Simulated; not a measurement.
## WS2: single-point calculation

- system: WS2 (slab, 3 atoms in the cell)
- method: DFT, hiss, plane waves, PAW

The geometry comes from this level: r2SCAN. It belongs to a series of runs on one base structure; here: hamiltonian.xc = hiss.

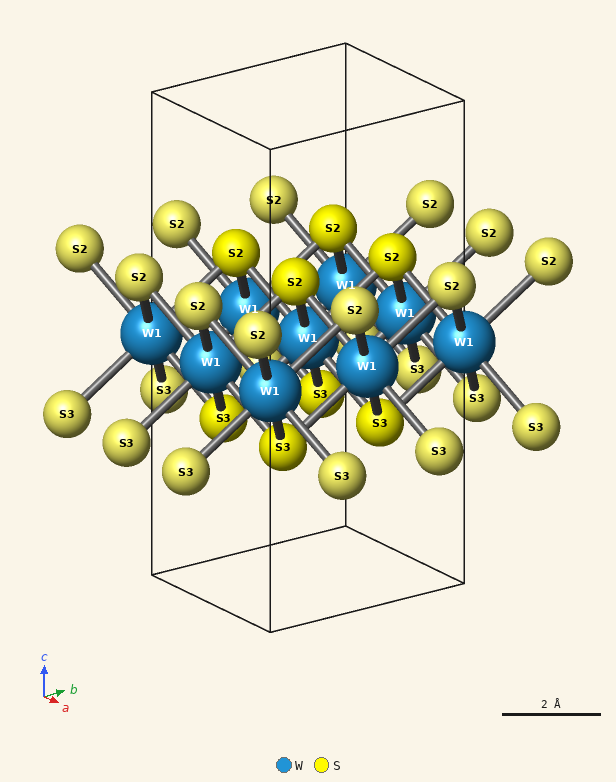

Fig. 1: The input geometry (ball-and-stick view of the 2 × 2 repeat of the cell, with the vacuum cut short, seen slightly off an axis; neighbours outside the cell are drawn fainter; atoms are numbered from 1 in the order of the input). An atom can appear more than once, as a periodic image. Near neighbours in the periodic cell (some may lie outside the picture): W has 6 S at 2.42 Å; S has 3 W at 2.42 Å.

## Input file
```yaml
crystal:
  lattice:
    - [3.2318841505, 0.0, 0.0]
    - [-1.6159420752, 2.7988937764, 0.0]
    - [0.0, 0.0, 30.3448279144]
  atoms:
    - { symbol: W, position: [0.0, 0.0, 0.2965909059] }
    - { symbol: S, position: [0.3333333333, 0.6666666667, 0.3474124203] }
    - { symbol: S, position: [0.6666666667, 0.3333333333, 0.2457693915] }
  periodic: [true, true, false]
kpoints:
  mp_grid: { grid: [6, 6, 1] }
hamiltonian:
  xc: hiss
scf:
  occupations: { method: fermi_dirac, width: 0.02 }
  n_extra_bands: 4
output:
  forces: true
  stress: true
  eigenvalues: true
```

Run on 4 threads of Arm Neoverse V1, 112 GiB of memory available, shared host.

Launch command:
```bash
dft run input.yaml --threads 4 --pin off --max-ram 4608MiB --backend cpu --events-out ev --progress --plain --runs-dir out
```

## Output
```
Error: inconsistent input (scf.exx.singularity, hamiltonian.xc): left to auto with a screened hybrid — auto would keep the own limit of the kernel of several ranges that all end (none), and with it the interaction's periodic images, which move energies and levels by what the mesh and the cell leave; type `singularity: none` to keep the periodic images (the run warns where they are large; a level whose exchange reaches to infinity bars it) or, where the run takes it, `regularized` to take out those of a point-like hole
```

## Outcome

- outcome: refused by the program

## Diagnosis

Settings noted for this run: hamiltonian.xc = hiss. The program refused the input: “inconsistent input (scf.exx.singularity, hamiltonian.xc): left to auto with a screened hybrid — auto would keep the own limit of the kernel of several ranges that all end (none), and with it the interaction's periodic images, which move energies and levels by what the mesh and the cell leave; type `singularity: none` to keep the periodic images (the run warns where they are large …”

Run time: the run behind this (3 atoms in its input) lasted 2.3 s of wall time on 4 threads of Arm Neoverse V1. The machine was shared with other jobs. The program was a development build.
